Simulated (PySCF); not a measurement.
## Electronic structure of C₄H₈OSi₂ (SMILES CC(=O)[SiH2]C#C[SiH3]) in real space

| atom | x (Å) | y (Å) | z (Å) |
| --- | --- | --- | --- |
| C | -2.1404 | -0.7514 | 0.9306 |
| C | -2.2835 | 0.6968 | 0.5635 |
| O | -3.3147 | 1.3144 | 0.6980 |
| Si | -0.7950 | 1.6974 | -0.1834 |
| C | 0.7441 | 0.6969 | -0.1885 |
| C | 1.7358 | -0.0217 | -0.1462 |
| Si | 3.2171 | -1.1059 | -0.0941 |
| H | -1.8160 | -1.3293 | 0.0495 |
| H | -3.0922 | -1.1422 | 1.3164 |
| H | -1.3427 | -0.8672 | 1.6826 |
| H | -1.1592 | 2.0737 | -1.5788 |
| H | -0.6040 | 2.9209 | 0.6433 |
| H | 2.7781 | -2.5313 | -0.1150 |
| H | 4.0759 | -0.8299 | -1.2811 |
| H | 3.9822 | -0.8379 | 1.1574 |

Geometry: PBE0-D3(BJ)/def2-SVP.

All numbers below come from PySCF, B3LYP/def2-SVPD, SCF density, gas phase.

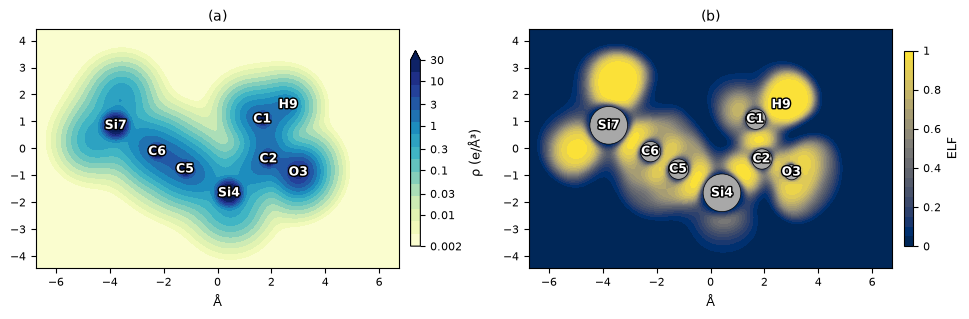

Figure 1. (a) electron density; (b) ELF on the plane of atoms C2, Si4 and C5. Grey discs cover the atomic cores in the ELF map.

Q: Read the bonding off the picture.

A:
- Atoms in the plane: C, O, Si and H.
- C–O (1.21 Å): ρ is about 3.3 e/Å³ halfway; the ELF peaks at about 0.90 between the atoms (a multiple bond).
- C–C (1.23 Å): ρ is about 2.7 e/Å³ halfway; the ELF peaks at about 0.85 between the atoms: a multiple bond.
- C–Si (1.84 Å): the density is about 0.95 e/Å³ at the midpoint; the ELF peaks at about 0.95 between the atoms: a shared electron pair.
- C–H (1.10 Å): the density is about 1.9 e/Å³ at the midpoint; the ELF climbs to about 1 towards the hydrogen, as it does in any bond to H: a covalent bond by its length.
- C–Si (1.94 Å): the density is about 0.9 e/Å³ at the midpoint; the ELF peaks at about 1 between the atoms; localised, covalent bonding.
- The ELF also peaks beside O3, away from the bonds: lone-pair regions.

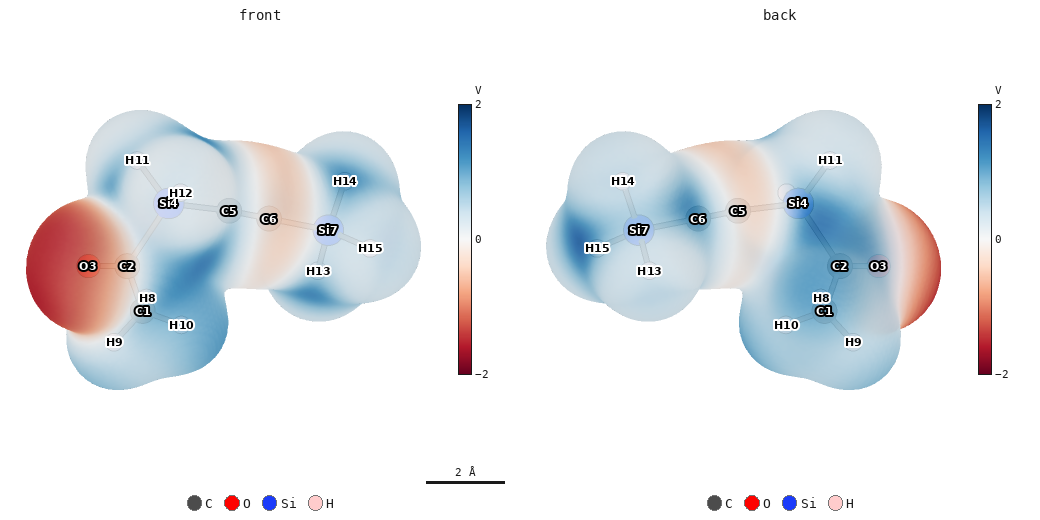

Figure 2. The electrostatic potential painted on the density surface at 0.002 e/bohr³, seen from the front and from behind; red is negative and blue positive.

Q: Where is the surface potential most negative and most positive?

A: The most negative region (about −1.5 V, or −35 kcal/mol for a unit charge) lies over O3, the most positive (about +1.4 V, or +32 kcal/mol for a unit charge) over Si4 and Si7. O3 is a likely acceptor of a hydrogen bond.

Time and hardware: the TDDFT B3LYP/def2-SVPD run behind this (15 atoms in its input) took 29 s of wall time on one thread of AMD EPYC 9R14, with a peak memory of 0.89 GiB. The host was shared, so the time is rough.
